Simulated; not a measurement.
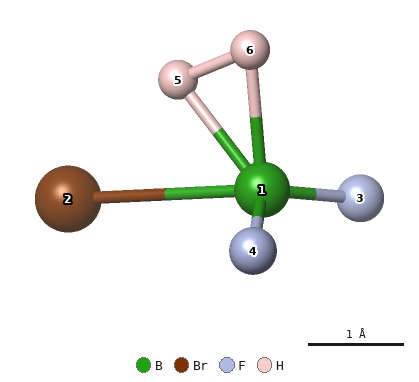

Starting structure of BH$_{2}$BrF$_{2}$ (coarse preliminary run). Style: ball-and-stick. Shown at a tilt.

The reaction that was planned forms B1–H6, Br2–H5 and breaks B1–Br2, H5–H6 (atoms numbered from 1 in input order).

Level of theory: RKS PBE0-D4/def2-SVP, partitioned rational-function steps on a Bofill-updated Hessian.

```xyz
6

B    -0.2014   -0.4128    0.1321
Br   -0.8816    1.6126   -0.9186
F    -0.1898   -1.4070   -0.7207
F    -0.6884   -0.5034    1.3447
H     0.7147    0.7042   -0.1364
H     1.2466    0.0064    0.2990
```

> Predict the outcome.

Br2 moves most after the best rigid fit: 0.17 Å. By element the largest moves are Br 0.17 Å, H 0.14 Å, B 0.10 Å, F 0.02 Å. Among the contacts that change: Br2–H5 1.996 → 1.694 Å, B1–H6 1.517 → 1.322 Å, B1–Br2 2.381 → 2.273 Å, H5–H6 0.979 → 1.065 Å. Bond angles that change, for instance: Br2–B1–H5 56.7° → 48.2°, Br2–B1–F3 111.2° → 108.0°, F3–B1–H5 116.9° → 119.1°.

Final geometry:

```xyz
6

B    -0.1073   -0.4191    0.1576
Br   -0.7600    1.5132   -0.8458
F    -0.2039   -1.3936   -0.7307
F    -0.7030   -0.4892    1.3357
H     0.6312    0.7965   -0.1961
H     1.1430   -0.0077    0.2794
```

After the run, drawn alike:

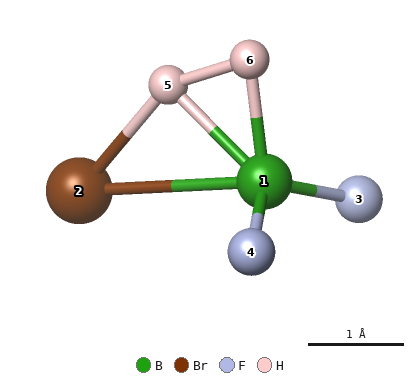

Run time: the run behind this (6 atoms in its input) took 4.4 s of wall time on 4 threads (processor not recorded). The program was a development build.
